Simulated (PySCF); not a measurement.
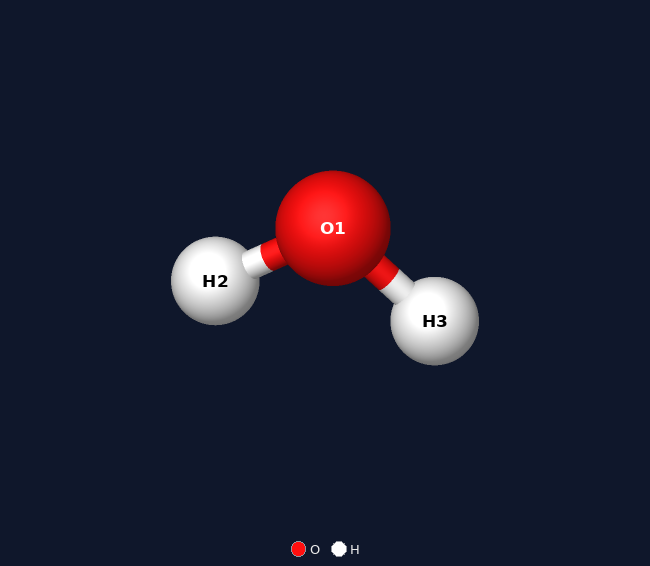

Atoms carry their numbers in the input. The geometry was computed by an optimisation with PBE0-D4/def2-TZVP. No frequency run is at hand to confirm it as a minimum.

What is the geometry at O1?

Answer. O1 has 2 neighbours (H2 at 0.96, H3 at 0.96 Å); the arrangement is bent.

Timing: the PBE0-D4/def2-TZVP relaxation behind this (3 atoms in its input) took 8.8 s of wall time on 4 threads of AMD EPYC. The host was shared, so the time is rough.
